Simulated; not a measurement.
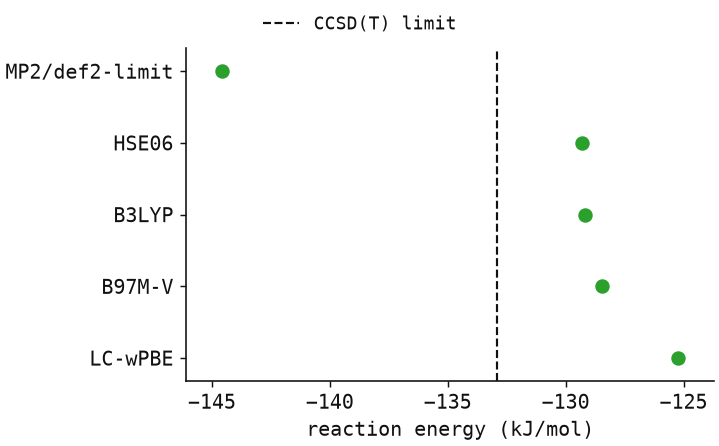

Electronic reaction energy of BSi₂H₆F (F[SiH2]B[SiH3]) + CH₄S (CS) → CH₇BSSi (CSB[SiH3]) + SiH₃F (F[SiH3]) (SMILES in brackets) at several levels (functionals in def2-TZVPP unless a basis is named), isolated molecules at PBE0-D4 triple-zeta geometries, minima by their frequencies, no zero-point or thermal terms. The line is frozen-core CCSD(T) at the basis limit (MP2 extrapolated from triple and quadruple zeta, plus CCSD(T) less MP2 in a smaller set). No dispersion term is added to HSE06, B3LYP and LC-wPBE.

**What do zero-point energy and temperature add?**

Zero-point change 3.7 kJ/mol; at 298.15 K and 1 bar the CCSD(T) limit plus thermal terms gives an enthalpy of reaction of −130.4 and a free energy of −124.4 kJ/mol (harmonic PBE0-D4 modes, ideal gas).

**Give the values.**

```csv
level,kJ/mol,less CCSD(T) limit
MP2/def2-limit,−144.6,−11.6
HSE06,−129.3,3.6
B3LYP,−129.2,3.7
B97M-V,−128.4,4.5
LC-wPBE,−125.2,7.7
CCSD(T) limit,−132.9,0.0
```

Note: one conformer of each flexible molecule.
